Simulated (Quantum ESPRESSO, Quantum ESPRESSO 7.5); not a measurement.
# 1T-BiTeBr, 2 layers, AA stacking: a series in the field along the normal

Wanted: a table for 1T-BiTeBr, 2 layers, AA stacking against the field along the normal, and what can be fitted to it.

Calculated with Quantum ESPRESSO 7.5; plane-wave DFT, PBE, GBRV ultrasoft pseudopotentials (geometry by pw.x at PBE-D3(BJ), GBRV ultrasoft).

**1. The starting structure**

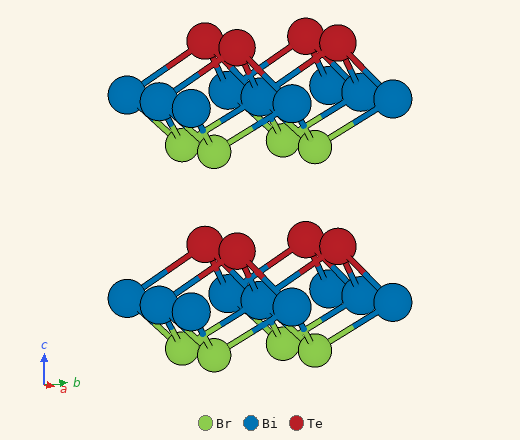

Start, viewed from the side, with the c axis up; bromine green, bismuth blue, tellurium red. 2×2×1 cells are drawn. Some periodic images of atoms are drawn too.

The cell holds 6 atoms: 2 Br, 2 Bi and 2 Te. Its edges and angles: a = 4.296 Å, b = 4.296 Å, c = 26.422 Å, α = 90.0°, β = 90.0°, γ = 120.0°. It derives from BiTeBr. Vacuum lies along c.

Set-up: Cell and atoms are relaxed without a field with a D3(BJ) correction and then held. Sawtooth field with dipole correction, 17 Å of vacuum in the starting cell, Fermi-Dirac smearing of 0.002 Ry; bands along a path at each field.

Members -0.05, 0.1, -0.1, 0.2, -0.2, 0.3 and -0.3 took the same steps and show in the table alone.

This sheet is a model structure: its symmetry is held, and its stability is not tested here.

**2. Relaxing cell and ions of the reference**

What the set-up leaves free in this member is relaxed.

File ref.relax.in:

```
&control
  prefix = 'ref.relax'
  outdir = './out'
  pseudo_dir = './pseudo'
  nstep = 80
  forc_conv_thr = 0.0004
  calculation = 'vc-relax'
  etot_conv_thr = 1e-06
/
&system
  ibrav = 0
  nat = 6
  ntyp = 3
  ecutwfc = 50
  ecutrho = 250
  vdw_corr = 'grimme-d3'
  dftd3_version = 4
  occupations = 'smearing'
  smearing = 'fd'
  degauss = 0.004
/
&electrons
  conv_thr = 1e-09
  mixing_beta = 0.4
  electron_maxstep = 120
  mixing_mode = 'plain'
/
&ions
/
&cell
  cell_dofree = '2Dxy'
  press_conv_thr = 0.3
/
ATOMIC_SPECIES
  Br  79.9040  br_pbe_v1.4.uspp.F.UPF
  Bi  208.9804  bi_pbe_v1.uspp.F.UPF
  Te  127.6000  te_pbe_v1.uspp.F.UPF
CELL_PARAMETERS angstrom
  4.29650000000000 0.00000000000000 0.00000000000000
  -2.14825000000000 3.72087814735984 0.00000000000000
  0.00000000000000 0.00000000000000 26.42164620024833
ATOMIC_POSITIONS crystal
  Br  0.666666666700 0.333333333300 0.321705920047
  Bi  0.000000000000 0.000000000000 0.377119792863
  Te  0.333333333300 0.666666666700 0.439443591521
  Br  0.666666666700 0.333333333300 0.560556408479
  Bi  0.000000000000 0.000000000000 0.615970281296
  Te  0.333333333300 0.666666666700 0.678294079953
K_POINTS automatic
  6 6 1 0 0 0
```

Launch:

```sh
$ OMP_NUM_THREADS=1 mpirun -n 4 pw.x -nk 2 -in ref.relax.in > ref.relax.out
```

The program printed:

```text
Program PWSCF v.7.5 starts
[citation notice left out]

     Parallel version (MPI & OpenMP), running on       4 processor cores
     Number of MPI processes:                 4
     Threads/MPI process:                     1

     MPI processes distributed on     1 nodes
[...]
Current dimensions of program PWSCF are:
     Max number of different atomic species (ntypx) = 10
     Max number of k-points (npk) =  40000
     Max angular momentum in pseudopotentials (lmaxx) =  4
     Message from routine setup:
     using ibrav=0 with symmetry is DISCOURAGED, use correct ibrav instead

     K-points division:     npool     =       2
     R & G space division:  proc/nbgrp/npool/nimage =       2
     Subspace diagonalization in iterative solution of the eigenvalue problem:
     a serial algorithm will be used

     Parallelization info
     --------------------
     sticks:   dense  smooth     PW     G-vecs:    dense   smooth      PW
     Min         571     456    126                95161    68102   10476
     Max         576     457    127                95164    68119   10501
     Sum        1147     913    253               190325   136221   20977

     Using Slab Decomposition

     bravais-lattice index     =            0
     lattice parameter (alat)  =       8.1192  a.u.
     unit-cell volume          =    2850.4717 (a.u.)^3
     number of atoms/cell      =            6
     number of atomic types    =            3
     number of electrons       =        56.00
     number of Kohn-Sham states=           34
     kinetic-energy cutoff     =      50.0000  Ry
     charge density cutoff     =     250.0000  Ry
     scf convergence threshold =      1.0E-09
     mixing beta               =       0.4000
     number of iterations used =            8  plain     mixing
     energy convergence thresh.=      1.0E-06
     force convergence thresh. =      4.0E-04
     press convergence thresh. =      3.0E-01
     Exchange-correlation= SLA  PW   PBE  PBE
                           (   1   4   3   4   0   0   0)
     nstep                     =           80

     celldm(1)=   8.119208  celldm(2)=   0.000000  celldm(3)=   0.000000
     celldm(4)=   0.000000  celldm(5)=   0.000000  celldm(6)=   0.000000

     crystal axes: (cart. coord. in units of alat)
               a(1) = (   1.000000   0.000000   0.000000 )
               a(2) = (  -0.500000   0.866025   0.000000 )
               a(3) = (   0.000000   0.000000   6.149574 )

     reciprocal axes: (cart. coord. in units 2 pi/alat)
               b(1) = (  1.000000  0.577350 -0.000000 )
               b(2) = (  0.000000  1.154701  0.000000 )
               b(3) = (  0.000000 -0.000000  0.162613 )

     PseudoPot. # 1 for Br read from file:
     ./pseudo/br_pbe_v1.4.uspp.F.UPF
     Pseudo is Ultrasoft + core correction, Zval =  7.0
     Generated by new atomic code, or converted to UPF format
     Using radial grid of  879 points,  6 beta functions with:
                l(1) =   0
                l(2) =   0
                l(3) =   1
                l(4) =   1
                l(5) =   2
                l(6) =   2
     Q(r) pseudized with  8 coefficients,  rinner =    1.100   1.100   1.100
                                                       1.100   1.100

     PseudoPot. # 2 for Bi read from file:
     ./pseudo/bi_pbe_v1.uspp.F.UPF
     Pseudo is Ultrasoft + core correction, Zval = 15.0
     Generated by new atomic code, or converted to UPF format
     Using radial grid of  899 points,  6 beta functions with:
                l(1) =   0
                l(2) =   0
                l(3) =   1
                l(4) =   1
                l(5) =   2
                l(6) =   2
     Q(r) pseudized with  6 coefficients,  rinner =    1.000   1.000   1.000
                                                       1.000   1.000

     PseudoPot. # 3 for Te read from file:
     ./pseudo/te_pbe_v1.uspp.F.UPF
     Pseudo is Ultrasoft + core correction, Zval =  6.0
     Generated by new atomic code, or converted to UPF format
     Using radial grid of  891 points,  5 beta functions with:
                l(1) =   0
                l(2) =   0
                l(3) =   1
                l(4) =   1
                l(5) =   2
     Q(r) pseudized with  6 coefficients,  rinner =    1.800   1.800   1.800
                                                       1.800   1.800

     atomic species   valence    mass     pseudopotential
     Br                7.00    79.90400     Br( 1.00)
     Bi               15.00   208.98040     Bi( 1.00)
     Te                6.00   127.60000     Te( 1.00)

      6 Sym. Ops. (no inversion) found

   Cartesian axes

     site n.     atom                  positions (alat units)
         1        Br     tau(   1) = (   0.5000000   0.2886751   1.9783545  )
         2        Bi     tau(   2) = (   0.0000000   0.0000000   2.3191262  )
         3        Te     tau(   3) = (  -0.0000000   0.5773503   2.7023910  )
         4        Br     tau(   4) = (   0.5000000   0.2886751   3.4471833  )
         5        Bi     tau(   5) = (   0.0000000   0.0000000   3.7879550  )
         6        Te     tau(   6) = (  -0.0000000   0.5773503   4.1712199  )

     --------------------------------------------
     DFT-D3 Dispersion Correction (3-body terms):
     --------------------------------------------
       Reference C6 values for interpolation:

         atom   Coordination number   C6
         Br         0.000           334.26
         Br         0.997           338.48
         Te         0.000           851.07
         Te         0.981           850.20
         Te         1.964           837.16
         Bi         0.000          1235.06
         Bi         0.982          1188.09
         Bi         1.966          1132.10
         Bi         2.950          1067.76

       Values used:

         atom   Coordination number  R0_AB[au]  C6      C8
         Br         2.957            3.181    338.47  21401.43
         Bi         6.061            3.890   1067.76 147315.96
         Te         3.151            3.676    837.16  84978.06
         Br         3.053            3.181    338.47  21401.43
         Bi         6.067            3.890   1067.76 147315.96
         Te         3.048            3.676    837.16  84978.06

         Molecular C6 ( Ry / a.u.^6 ) =     25538.13

     number of k points=     7  Fermi-Dirac smearing, width (Ry)=  0.0040
                       cart. coord. in units 2pi/alat
        k(    1) = (   0.0000000   0.0000000   0.0000000), wk =   0.0555556
        k(    2) = (   0.0000000   0.1924501   0.0000000), wk =   0.3333333
[...]
Total force =     0.070214     Total SCF correction =     0.000070

     Computing stress (Cartesian axis) and pressure

     negative rho (up, down):  8.745E-02 0.000E+00
          total   stress  (Ry/bohr**3)                   (kbar)     P=       14.58
   0.00008362   0.00000000   0.00000000           12.30        0.00        0.00
   0.00000000   0.00008362   0.00000000            0.00       12.30        0.00
   0.00000000   0.00000000   0.00013014            0.00        0.00       19.14

     Energy error            =      1.2E-02 Ry
     Gradient error          =      4.0E-02 Ry/Bohr
     Cell gradient error     =      1.2E+01 kbar

     number of scf cycles    =   3
     number of bfgs steps    =   2

     enthalpy           old  =    -517.5490362869 Ry
     enthalpy           new  =    -517.5613405337 Ry

     CASE: enthalpy          _new < enthalpy          _old

     new trust radius        =       0.1043304289 bohr
     new conv_thr            =       0.0000000010 Ry

     new unit-cell volume =   2932.08439 a.u.^3 (   434.49008 Ang^3 )
     density =      3.18345 g/cm^3

CELL_PARAMETERS (angstrom)
   4.357573087   0.000000000   0.000000000
  -2.178786544   3.773768992   0.000000000
   0.000000000   0.000000000  26.421646200

ATOMIC_POSITIONS (crystal)
Br               0.6666666667        0.3333333333        0.3169569484
Bi              -0.0000000000       -0.0000000000        0.3790075167
Te               0.3333333333        0.6666666667        0.4424767033
Br               0.6666666667        0.3333333333        0.5558128920
Bi               0.0000000000        0.0000000000        0.6176579025
Te               0.3333333333        0.6666666667        0.6811781113

[...]
NEW-OLD atomic charge density approx. for the potential
     New effective cutoffs (rho, wfc):  249.76   49.94

     Check: negative core charge=   -0.000001

     negative rho (up, down):  8.840E-02 0.000E+00

     total cpu time spent up to now is      124.3 secs

     per-process dynamical memory:   116.2 Mb

[...]
!    total energy              =    -517.57346467 Ry
[...]
Total force =     0.042729     Total SCF correction =     0.000044
[...]
number of bfgs steps    =   3
[...]
new trust radius        =       0.1411908128 bohr
[...]
!    total energy              =    -517.57997076 Ry
[...]
Total force =     0.010345     Total SCF correction =     0.000031
[...]
number of bfgs steps    =   4
[...]
new trust radius        =       0.0262179147 bohr
[...]
!    total energy              =    -517.58029556 Ry
[...]
Total force =     0.005650     Total SCF correction =     0.000016
[...]
number of bfgs steps    =   5
[...]
new trust radius        =       0.0306135814 bohr
[...]
!    total energy              =    -517.58069916 Ry
[...]
Total force =     0.002328     Total SCF correction =     0.000016
[...]
number of bfgs steps    =   6
[...]
new trust radius        =       0.0336749395 bohr
[...]
!    total energy              =    -517.58125690 Ry
[...]
Total force =     0.004148     Total SCF correction =     0.000009
[...]
number of bfgs steps    =   7
[...]
new trust radius        =       0.0505124092 bohr
[...]
!    total energy              =    -517.58191917 Ry
[...]
Total force =     0.006504     Total SCF correction =     0.000023
[...]
number of bfgs steps    =   8
[...]
new trust radius        =       0.0757686139 bohr
[...]
!    total energy              =    -517.58306862 Ry
[...]
Total force =     0.006246     Total SCF correction =     0.000005
[...]
number of bfgs steps    =  16
[...]
new trust radius        =       0.0318998378 bohr
[...]
!    total energy              =    -517.58317561 Ry
[...]
Total force =     0.007446     Total SCF correction =     0.000042
[...]
number of bfgs steps    =  17
[...]
new trust radius        =       0.0478497568 bohr
[...]
Self-consistent Calculation

     iteration #  1     ecut=    50.00 Ry     beta= 0.40
     Davidson diagonalization with overlap
     ethr =  1.00E-06,  avg # of iterations =  6.7

     negative rho (up, down):  8.587E-02 0.000E+00

     total cpu time spent up to now is      717.8 secs

     total energy              =    -517.57966698 Ry
     estimated scf accuracy    <       0.00703316 Ry

[...]
iteration # 11     ecut=    50.00 Ry     beta= 0.40
[...]
negative rho (up, down):  8.587E-02 0.000E+00

[...]
End of self-consistent calculation

          k = 0.0000 0.0000 0.0000 ( 16895 PWs)   bands (ev):

   -23.2127 -23.2127 -23.2035 -23.1975 -23.1975 -22.6083 -22.6083 -22.6030
   -22.5958 -22.5958 -15.1327 -14.3751 -12.4555 -11.8737  -8.8584  -8.2516
    -2.8968  -2.5639  -2.5639  -1.9324  -1.8018  -1.8018  -1.3360  -1.0431
    -1.0431  -0.4808  -0.4808  -0.3791   0.8869   1.4768   1.7390   1.7390
     2.3615   2.3615

          k =-0.0000 0.1926 0.0000 ( 16984 PWs)   bands (ev):

   -23.2144 -23.2083 -23.2012 -23.2002 -23.1981 -22.6103 -22.6041 -22.6005
   -22.5984 -22.5963 -15.0431 -14.2845 -12.2726 -11.6950  -9.0257  -8.4342
    -3.4408  -2.9071  -2.7953  -2.6080  -2.1167  -2.0473  -2.0176  -1.2586
    -1.1650  -0.8925  -0.6613  -0.2849   1.3523   2.0188   2.1039   2.2255
     2.7324   2.8869

          k =-0.0000 0.3852 0.0000 ( 17084 PWs)   bands (ev):

   -23.2196 -23.2054 -23.2013 -23.1974 -23.1949 -22.6160 -22.6033 -22.5989
   -22.5940 -22.5937 -14.8531 -14.0928 -11.7772 -11.2043  -9.5650  -8.9877
    -4.3777  -3.6851  -3.4100  -3.2014  -2.6254  -2.4754  -2.1427  -1.6096
    -1.5650  -1.1707  -0.9147  -0.7351   1.5448   2.3067   2.5141   2.7933
     3.1775   3.5534

          k = 0.0000-0.5778 0.0000 ( 17074 PWs)   bands (ev):

   -23.2228 -23.2073 -23.2009 -23.1939 -23.1919 -22.6194 -22.6050 -22.5991
   -22.5909 -22.5897 -14.7521 -13.9912 -11.3537 -10.7754 -10.0481  -9.4812
    -4.7648  -4.0335  -3.5826  -3.3812  -2.7441  -2.6638  -2.2768  -1.8189
    -1.6867  -1.3504  -1.0169  -0.9143   1.6712   2.4085   2.6016   2.6164
     3.2975   3.5870

          k = 0.1668 0.2889 0.0000 ( 17007 PWs)   bands (ev):

   -23.2158 -23.2054 -23.2033 -23.1995 -23.1955 -22.6120 -22.6023 -22.6010
   -22.5979 -22.5936 -14.9026 -14.1426 -11.9265 -11.3531  -9.3889  -8.8100
    -3.8792  -3.8203  -3.1171  -3.0338  -2.9740  -2.2386  -2.0717  -1.9257
    -1.2844  -1.0539  -0.9595  -0.3733   1.9348   2.0883   2.5963   2.7191
     3.0615   3.4276

          k = 0.1668 0.4815 0.0000 ( 17017 PWs)   bands (ev):

   -23.2181 -23.2052 -23.2037 -23.1976 -23.1923 -22.6148 -22.6027 -22.6015
   -22.5946 -22.5905 -14.7544 -13.9936 -11.3591 -10.7815 -10.0199  -9.4538
    -4.5321  -3.9478  -3.8031  -3.5008  -3.1796  -2.7716  -2.2979  -1.9538
    -1.5498  -1.3324  -1.0421  -0.6638   2.1122   2.4122   2.8166   2.9862
     3.2209   3.6441

[...]
the Fermi energy is     0.3555 ev

!    total energy              =    -517.58331709 Ry
     estimated scf accuracy    <          3.8E-11 Ry
     smearing contrib. (-TS)   =      -0.00000031 Ry
     internal energy E=F+TS    =    -517.58331678 Ry

     The total energy is F=E-TS. E is the sum of the following terms:
     one-electron contribution =   -1864.35373191 Ry
[key lines of the parts left out:]
convergence has been achieved in  10 iterations
```

Elapsed: 18 min, on 4 MPI ranks of Arm Neoverse V1, shared host; peak memory 1.1 GiB; 72 min of CPU time.

The steps of the relaxation (22 of 26):

```
step  energy less that of the first step (eV)  largest force (eV/Å)  volume (Å³)
   1                                   0.0000                1.6257       422.40
   2                                  -0.1996                1.3303       425.99
   3                                  -0.3670                1.0314       429.60
   5                                  -0.6205                0.1547       440.12
   6                                  -0.6249                0.0849       440.30
   7                                  -0.6304                0.0401       439.30
   8                                  -0.6380                0.0644       436.76
   9                                  -0.6470                0.1062       432.71
  11                                  -0.6592                0.0754       422.75
  12                                  -0.6597                0.0499       422.42
  13                                  -0.6600                0.0431       422.62
  14                                  -0.6604                0.0541       422.82
  15                                  -0.6609                0.0785       422.92
  16                                  -0.6616                0.1029       422.91
  18                                  -0.6641                0.1481       422.40
  19                                  -0.6660                0.1602       421.79
  20                                  -0.6682                0.1510       420.63
  21                                  -0.6697                0.1033       419.57
  22                                  -0.6703                0.0546       419.13
  24                                  -0.6706                0.0058       419.13
  25                                  -0.6706                0.0048       419.16
  26                                  -0.6706                0.0049       419.16
```

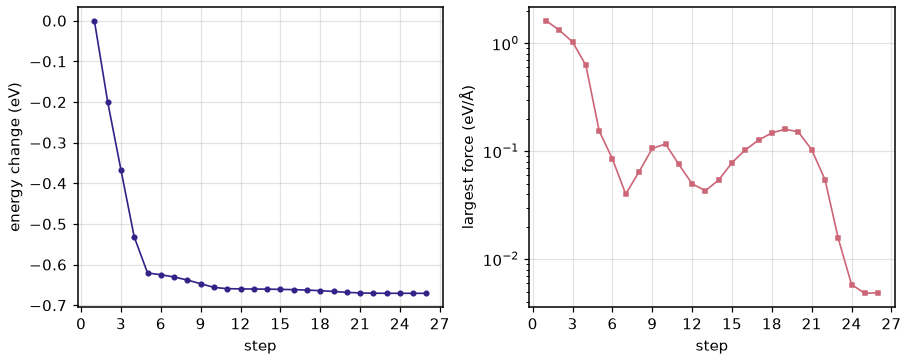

Energy and largest force along the relaxation.

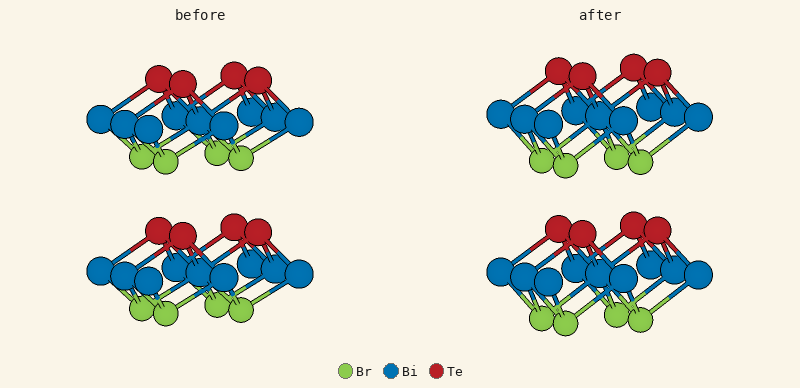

Before and after, at one scale.

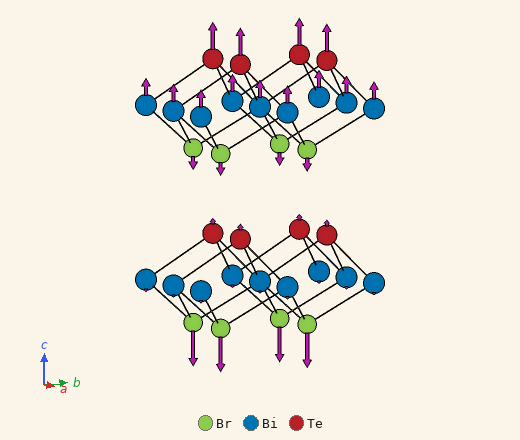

Displacements in the relaxation, exaggerated, measured against the changing cell; the longest in the cell stands for 0.41 Å. 2×2×1 cells are drawn. Some periodic images of atoms are drawn too.

```
cell as run  before  after  change
      a (Å)   4.296  4.280  -0.4 %
      b (Å)   4.296  4.280  -0.4 %
```

The atoms that moved most (Å, along periodic axes as changes of fractional coordinates times the final cell, across vacuum about the mean position):

```
atom     dx     dy      dz  length
 Br1  0.000  0.000  -0.414   0.414
 Te6  0.000  0.000   0.327   0.327
 Bi5  0.000  0.000   0.211   0.211
 Br4  0.000  0.000  -0.163   0.163
 Te3  0.000  0.000   0.078   0.078
 Bi2  0.000  0.000  -0.038   0.038
```

Final coordinates:

```xyz
6
Lattice="4.2800 0.0000 0.0000 -2.1400 3.7066 0.0000 0.0000 0.0000 26.4216" Properties=species:S:1:pos:R:3
Br    2.1400    1.2355    8.0862
Bi    0.0000    0.0000    9.9258
Te    0.0000    2.4711   11.6884
Br    2.1400    1.2355   14.6483
Bi    0.0000    0.0000   16.4856
Te    0.0000    2.4711   18.2482
```

 The last row is no step: it is a fresh SCF in the final cell with a new plane-wave basis, -0 meV from the row before.

Numbers from this step:

```
free energy  : -7042.0843 eV
Fermi energy : 0.4018 eV
```

(Continued in part 2 of 4.)

[Logs are printed without paths, hosts, clocks, repeated set-up lines and the standing remarks that a program may print on its own settings, such as how far it seeks lower states.]

[Hosts, paths, dates, database ids (printed as entryN), source tags and the programs' standing remarks are cut or masked in the printed files.]

[Maps of the electrostatic potential energy from the unnamed code leave out the sawtooth potential of an applied field or a dipole correction, so their vacuum need not be flat; planar profiles and work functions include it.]
